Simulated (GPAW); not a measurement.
**Calculation of the molecule and its ions of ZnBr**

System: ZnBr, multiplicity 2, SMILES [Zn][Br].
Method: HSE06/plane waves, UKS, dispersion D3(0), scalar-relativistic datasets (GPAW 26.7.0).

The run did not end well. The geometry comes from this level: GFN2-xTB.

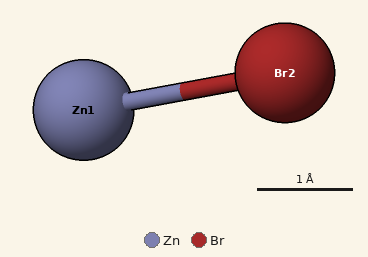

**Figure 1.** The structure as given in the input (ball-and-stick view, seen at a tilt; atoms are numbered from 1 in the order of the input). Sticks mark near contacts.

## The input (gs_ipea.py)
```python
import numpy as np
from ase import Atoms
from ase.calculators.mixing import SumCalculator
from ase.units import Bohr
from dftd3.ase import DFTD3
from gpaw import GPAW, PW

# Structure
positions_bohr = np.array(
              [[  1.964767,  -0.699973,   0.988516],
               [ -1.964767,   0.699973,  -0.988516]])
atoms = Atoms(['Zn', 'Br'], positions=positions_bohr * Bohr)
atoms.set_cell([8.0, 8.0, 8.0])
atoms.center()

energies = {}
for name, charge, unpaired in [('neutral', 0, 1), ('oxidised', 1, 0)]:
    atoms.set_initial_magnetic_moments([unpaired / len(atoms)] * len(atoms))
    gpaw_calc = GPAW(mode=PW(450),
                     maxiter=60,
                     symmetry='off',
                     occupations={'name': 'marzari-vanderbilt', 'width': 0.1, 'fixmagmom': unpaired > 0},
                     charge=charge,
                     xc='HSE06',
                     txt='-')
    atoms.calc = SumCalculator([DFTD3(method='HSE06', damping='d3zero'), gpaw_calc])
    energies[name] = atoms.get_potential_energy()
    print(f'{name:10} {energies[name]:12.5f} eV')

ip = energies['oxidised'] - energies['neutral']
print(f'Vertical IP = {ip:.3f} eV')
```

Hardware: 1 thread of Arm Neoverse V1, 24 GiB of memory available, shared host.

Run as:
```bash
python3 -u gs_ipea.py | tee gs_ipea.out
```

## Output
```
__  _  _
 | _ |_)|_||  |
 |__||  | ||/\| - 26.7.0

units:  Angstrom and eV
cores:  1
OpenMP: False

Versions:
  Python: 3.12.14
  ASE:    3.29.0
  Numpy:  2.5.5
  Scipy:  1.18.1
  Libxc:  7.0.0

        _gpaw.cpython-312-aarch64-linux-gnu.so

Input parameters:
  mode=PW(ecut=450.00000000000006),
  charge=0.0,
  maxiter=60,
  occupations=Occupations(name='marzari-vanderbilt', width=0.1, fixmagmom=True),
  symmetry=Symmetry(point_group=False, time_reversal=False),
  xc=XC(name='HSE06')

Diagonalizing LCAO Hamiltonian
Converting LCAO to pw mode
      .-------------------.
     /|                   |
    / |                   |
   /  |                   |
  /   |                   |
 *    |                   |
 |    |                   |
 |    |         Zn        |
 |    |    Br             |
 |    |                   |
 |    .-------------------.
 |   /                   /
 |  /                   /
 | /                   /
 |/                   /
 *-------------------*

Atoms  # Å, Bohr magnetons
|   | symbol |        x |        y |        z |    initial magnetic moments |
|---|--------|----------|----------|----------|-----------------------------|
| 0 |     Zn | 5.039710 | 3.629590 | 4.523100 | ( 0.0000,  0.0000,  0.5000) |
| 1 |     Br | 2.960290 | 4.370410 | 3.476900 | ( 0.0000,  0.0000,  0.5000) |

Unit cell  # Å
| periodic |        x |        y |        z |  lengths |    angles |
|----------|----------|----------|----------|----------|-----------|
|       no | 8.000000 | 0.000000 | 0.000000 | 8.000000 | 90.000000 |
|       no | 0.000000 | 8.000000 | 0.000000 | 8.000000 | 90.000000 |
|       no | 0.000000 | 0.000000 | 8.000000 | 8.000000 | 90.000000 |

Number of symmetries: 1
Symmetry operations  # r_c * U_cc + t_c -> r_c
|   | kind |            matrix            |
|---|------|------------------------------|
| 0 |  E   |  1, 0, 0,  0, 1, 0,  0, 0, 1 |

BZ-sampling:
  Number of BZ points: 1
  Number of IBZ points: 1

  Monkhorst-Pack size: [1, 1, 1]
  Monkhorst-Pack shift: [0, 0, 0]

K-points  # in reciprocal-cell coordinates
|   |                                coordinates |     weight |
|---|--------------------------------------------|------------|
| 0 | (  0.00000000,   0.00000000,   0.00000000) | 1.00000000 |

Plane wave coefficients: 5534
Cutoff: 450.00000000000006 eV

Spin-components: 2 (collinear spins)
Bands:           13
Projectors:      11
Spin-degeneracy: 1
Datatype:        float64

  Storage: CPU
  Wave functions: 2_302_144 bytes (2_302_144 per core)
  Projectors: 1_947_968 bytes (1_947_968 per core)

Parallelization:
  kpt:    1
  domain: 1
  band:   1

Density:
  Valence electrons: 19.0
  Components: 2
  Grid points: [40 40 40]
  Charge: 0.0  # |e|

Potential:
  Grid points: [40 40 40]

species:
  Zn:
    name:    Zinc
    Z:       30.0
    valence: 12
    core:    18
    charge:  0.0  # [|e|]
    file:    Zn.PBE.gz
    compensation charges:
      type: gauss
      rc: 0.37  # [Å]
      lmax: 2
    cutoffs:
      filter: 2.14  # [Å]
      core: 2.28  # [Å]
    projectors
    | kind |    occ | energy [eV] | rcut [Å] |
    |------|--------|-------------|----------|
    |   4s |  2.000 |      -5.977 |    1.286 |
    |   4p |  0.000 |      -1.117 |    1.270 |
    |   3d | 10.000 |     -10.142 |    1.180 |
    |    s |        |      21.234 |    1.286 |
    |    p |        |      26.095 |    1.270 |
    |    d |        |      17.070 |    1.180 |

    Using partial waves for Zn as LCAO basis

  Br:
    name:    Bromine
    Z:       35.0
    valence: 7
    core:    28
    charge:  0.0  # [|e|]
    file:    Br.PBE.gz
    compensation charges:
      type: gauss
      rc: 0.35  # [Å]
      lmax: 2
    cutoffs:
      filter: 1.98  # [Å]
      core: 2.38  # [Å]
    projectors
    | kind |    occ | energy [eV] | rcut [Å] |
    |------|--------|-------------|----------|
    |   4s |  2.000 |     -20.121 |    1.111 |
    |   4p |  5.000 |      -7.861 |    1.111 |
    |    s |        |       7.091 |    1.111 |
    |    p |        |      19.351 |    1.111 |
    |    d |        |       0.000 |    1.111 |

    Using partial waves for Br as LCAO basis

Reference energy: -119763.574382  # eV

eigensolver:
  PPCG
  Converge bands: occupied
  niter=2

density mixing:
  MSR1-Mixer
  Pratt-step length: 0.05
  Maximum mixing coefficient: 0.75
  Old densities: 10
  SVD Regularization: 0.005
  Good broyden scale: 1.0
  Trust region scale: 1.0
  Backstep threshold: 4.0
  History deletion threshold: 6.0
  Fourier metric: weight=20.0, sigma=0.015

occupation numbers:
  Fixed magnetic moment: 1.000
  Marzari-Vanderbilt:
    width: 0.1000  # eV

poisson solver:
  ecut: 3600.0000000000005  # eV

xc functional:
  name: HYB_GGA_XC_HSE06 with 2 nearest neighbor stencil

Initialization done in: 0.660 s

convergence criteria:
- Maximum [total energy] change in last 3 cyles: 0.0005 eV / valence electron
- Maximum integral of absolute [dens]ity change: 0.0001 electrons / valence electron
- Maximum integral of absolute [eigenst]ate change: 4e-08 eV^2 / valence electron
maximum number of iterations: 60

IBZ(<points: 1, symmetries: 1>)
Occupied bands: 10
Transforming wave functions from IBZ to BZ: 0.004 seconds
Distributing wave functions and iFFT-ing to real space: 0.023 seconds
SCF iterations
|iter     |     time |      energy | eigst |  dens |  magmom |
|---------|----------|-------------|-------|-------|---------|
|iter:   1| 00:00:03 |-1094.981888 | +0.47 |       |  +0.9680|
|iter:   2| 00:00:08 |  -23.456002 | -0.25 | -0.72 |  +0.9696|
|iter:   3| 00:00:12 |  -23.755830 | -0.91 | -0.95 |  +0.9725|
|iter:   4| 00:00:17 |  -23.642779 | -0.95 | -1.03 |  +0.9789|
|iter:   5| 00:00:21 |  -23.635197 | -1.23 | -1.17 |  +0.9871|
|iter:   6| 00:00:26 |  -23.645414 | -2.12 | -1.36 |  +0.9954|
|iter:   7| 00:00:30 |  -23.655446 | -2.54 | -1.72 |  +0.9981|
|iter:   8| 00:00:35 |  -23.654371 | -3.11 | -1.94 |  +0.9996|
|iter:   9| 00:00:39 |  -23.652983c| -3.64 | -2.13 |  +1.0000|
|iter:  10| 00:00:44 |  -23.649126c| -4.10 | -2.20 |  +0.9999|
|iter:  11| 00:00:48 |  -23.652383c| -4.34 | -2.35 |  +1.0000|
|iter:  12| 00:00:53 |  -23.648302c| -3.32 | -2.38 |  +1.0001|
|iter:  13| 00:00:57 |  -23.645581c| -3.35 | -2.25 |  +1.0001|
|iter:  14| 00:01:02 |  -23.647261c| -4.11 | -2.35 |  +1.0000|
|iter:  15| 00:01:06 |  -23.650694c| -4.23 | -2.24 |  +1.0000|
|iter:  16| 00:01:11 |  -23.641359c| -2.55 | -1.83 |  +1.0000|
|iter:  17| 00:01:15 |  -23.648194c| -2.89 | -2.32 |  +1.0000|
|iter:  18| 00:01:20 |  -23.648523c| -3.66 | -1.93 |  +1.0000|
|iter:  19| 00:01:24 |  -23.648050c| -3.31 | -2.34 |  +1.0001|
|iter:  20| 00:01:29 |  -23.649467c| -4.63 | -1.95 |  +1.0001|
|iter:  21| 00:01:33 |  -23.647036c| -4.13 | -2.43 |  +1.0001|
|iter:  22| 00:01:38 |  -23.652210c| -5.06 | -2.34 |  +1.0000|
|iter:  23| 00:01:42 |  -23.647811c| -3.66 | -1.96 |  +1.0001|
|iter:  24| 00:01:47 |  -23.647084c| -3.10 | -2.50 |  +1.0001|
|iter:  25| 00:01:51 |  -23.651863c| -3.85 | -2.33 |  +1.0000|
|iter:  26| 00:01:56 |  -23.647764c| -3.92 | -2.06 |  +1.0000|
|iter:  27| 00:02:00 |  -23.646977c| -3.45 | -3.38 |  +1.0000|
|iter:  28| 00:02:05 |  -23.647717c| -5.22 | -3.11 |  +1.0000|
|iter:  29| 00:02:09 |  -23.649171c| -3.53 | -2.14 |  +1.0000|
|iter:  30| 00:02:14 |  -23.647014c| -3.57 | -3.35 |  +1.0000|
|iter:  31| 00:02:18 |  -23.649541c| -5.44 | -2.75 |  +1.0000|
|iter:  32| 00:02:23 |  -23.641233c| -3.40 | -1.97 |  +1.0000|
|iter:  33| 00:02:27 |  -23.647007c| -3.32 | -3.28 |  +1.0000|
|iter:  34| 00:02:32 |  -23.650485c| -5.21 | -2.66 |  +1.0000|
|iter:  35| 00:02:36 |  -23.641483c| -3.55 | -1.98 |  +1.0000|
|iter:  36| 00:02:41 |  -23.647015c| -3.36 | -3.42 |  +1.0000|
|iter:  37| 00:02:45 |  -23.650773c| -5.44 | -2.63 |  +1.0000|
|iter:  38| 00:02:50 |  -23.642170c| -3.57 | -1.98 |  +1.0000|
|iter:  39| 00:02:54 |  -23.647012c| -3.34 | -3.27 |  +1.0000|
|iter:  40| 00:02:59 |  -23.650604c| -5.19 | -2.66 |  +1.0000|
|iter:  41| 00:03:03 |  -23.641687c| -3.53 | -1.98 |  +1.0000|
|iter:  42| 00:03:08 |  -23.647031c| -3.35 | -3.20 |  +1.0000|
|iter:  43| 00:03:12 |  -23.651132c| -4.87 | -2.59 |  +1.0000|
|iter:  44| 00:03:17 |  -23.643451c| -3.64 | -2.00 |  +1.0000|
|iter:  45| 00:03:21 |  -23.647054c| -3.41 | -3.06 |  +1.0000|
|iter:  46| 00:03:26 |  -23.651487c| -4.37 | -2.53 |  +1.0000|
|iter:  47| 00:03:30 |  -23.645008c| -3.60 | -2.03 |  +1.0000|
|iter:  48| 00:03:35 |  -23.647115c| -3.03 | -2.94 |  +1.0000|
|iter:  49| 00:03:39 |  -23.652284c| -4.21 | -2.44 |  +1.0000|
|iter:  50| 00:03:44 |  -23.650386c| -4.26 | -2.17 |  +1.0000|
|iter:  51| 00:03:48 |  -23.647275c| -3.63 | -2.87 |  +1.0000|
|iter:  52| 00:03:53 |  -23.652327c| -3.97 | -2.31 |  +1.0000|
|iter:  53| 00:03:57 |  -23.650631c| -4.51 | -2.56 |  +1.0000|
|iter:  54| 00:04:02 |  -23.641409 | -3.43 | -1.95 |  +1.0000|
|iter:  55| 00:04:06 |  -23.647273c| -3.35 | -2.75 |  +1.0000|
|iter:  56| 00:04:11 |  -23.652201 | -4.35 | -2.28 |  +1.0000|
|iter:  57| 00:04:15 |  -23.649541c| -4.47 | -2.62 |  +1.0000|
|iter:  58| 00:04:20 |  -23.641412 | -3.44 | -1.94 |  +1.0000|
|iter:  59| 00:04:24 |  -23.647266c| -3.40 | -2.74 |  +1.0000|
|iter:  60| 00:04:29 |  -23.652219 | -4.44 | -2.28 |  +1.0000|
gpaw.KohnShamConvergenceError
```

## What the run reported

| quantity | value |
| --- | --- |
| outcome | not converged |
| wall time | 4.5 min |
| peak memory | 0.32 GiB |

## Diagnosis

Settings chosen away from the usual ones: vacuum set to 2.5 (from 4.5); smear set to marzari-vanderbilt; width set to 0.1. The run did not converge. Its last values are not results.
